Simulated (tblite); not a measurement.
# Run report: C₅H₁₁Si (charge +1), frequency calculation

C₅H₁₁Si, charge +1, computed with GFN2-xTB harmonic vibrations, gas phase (tblite 0.8.0).

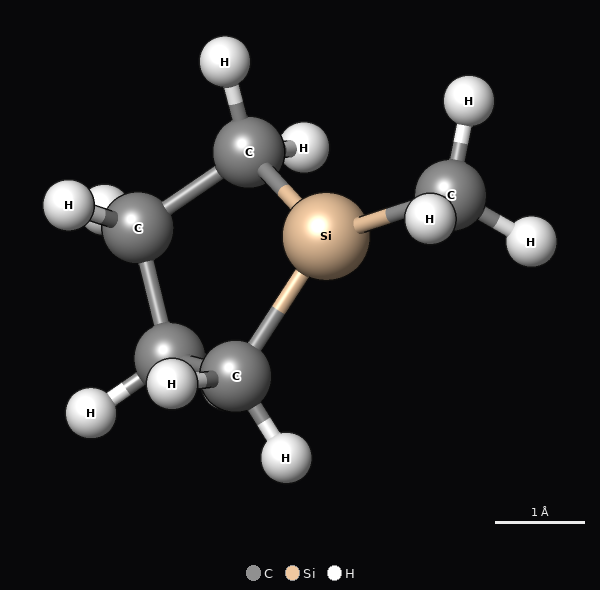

The input geometry (ball-and-stick view, seen at a tilt). Bond lengths as drawn: C–C 1.53 to 1.55 Å, C–H 1.09 Å and C–Si 1.88 to 1.90 Å.

Input file
```
{"job": {"kind": "ir", "xc": "GFN2-xTB", "basis": "xTB"}, "charge": 1, "multiplicity": 1}
C     -0.040061    -1.359110    -0.240076
Si    -0.724011     0.265323     0.455208
C     -2.405890     0.727519     1.149939
C      0.867751     1.264216     0.206306
C      1.728960     0.354189    -0.700805
C      1.484079    -1.107508    -0.314509
H     -0.435191    -1.547745    -1.241348
H     -0.267856    -2.246372     0.349764
H     -2.954238     1.365105     0.455905
H     -3.018897    -0.154119     1.341958
H     -2.308843     1.277790     2.086462
H      0.730582     2.250134    -0.236664
H      1.376069     1.425225     1.160396
H      1.446864     0.507161    -1.743337
H      2.782990     0.606044    -0.601600
H      1.946100    -1.778104    -1.036220
H      1.933115    -1.306038     0.659583
```

The first line tells a small driver script what to run in tblite; the rest is the geometry in Å.

Run as:
```bash
OMP_NUM_THREADS=1 python <driver script> task.json out
```

The program's output
```
mode    cm-1     km/mol
  1      17.5      0.00
  2      79.6      0.94
  3     125.9      8.90
  4     214.3      2.56
  5     249.5      0.11
  6     368.1     25.18
  7     506.1     11.59
  8     630.8      0.02
  9     705.6     21.43
 10     708.5     29.10
 11     764.3      4.72
 12     816.0     85.31
 13     846.1    114.06
 14     866.2     92.32
 15     890.6     60.75
 16     906.9      6.49
 17     934.0      0.08
 18     994.7      0.03
 19    1027.2     10.90
 20    1078.4     25.05
 21    1112.9     24.34
 22    1171.8      3.20
 23    1174.4      4.24
 24    1231.8      0.33
 25    1245.2     14.88
 26    1308.2      0.33
 27    1327.2      1.35
 28    1342.9     55.57
 29    1394.4     14.02
 30    1396.1     12.30
 31    1422.6      3.72
 32    1422.9     48.16
 33    1480.7     10.60
 34    1487.2      4.32
 35    2964.7      1.69
 36    2966.2      2.02
 37    2994.0      7.31
 38    2998.4      7.87
 39    3002.3     20.09
 40    3005.0     13.28
 41    3005.9     31.08
 42    3007.9      3.45
 43    3012.0      7.69
 44    3033.2      1.98
 45    3037.7      8.25
ZPE 384.455  H(298)-E 407.552  G(298)-E 300.127 kJ/mol  S 360.30 J/(mol K)
```

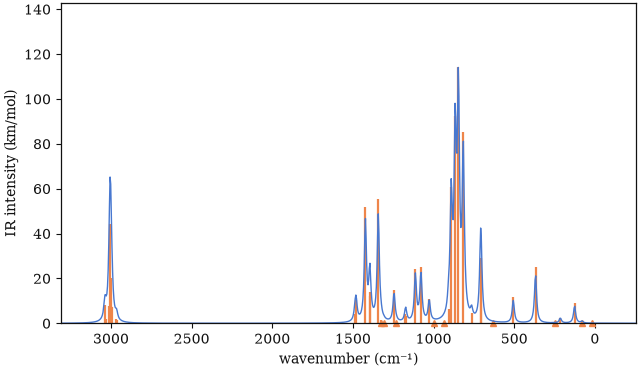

Harmonic infrared spectrum, unscaled: sticks (degenerate modes added up, dark ones marked on the axis) with a Lorentzian envelope of 16 cm⁻¹ full width, scaled to the tallest stick. 45 modes from 18 to 3038 cm⁻¹, none imaginary. The strongest line is at 846 cm⁻¹ (114 km/mol).

Key numbers

| quantity | value |
| --- | --- |
| outcome | converged |
| total energy | −479.1373 eV |
| zero-point energy | 91.8870 kcal/mol |
| hardware | 1 CPU thread, shared host |
| wall time | 0.6 s |
| peak memory | 0.43 GiB |

Hardware: one thread of Arm Neoverse V1. The machine was shared with other jobs.
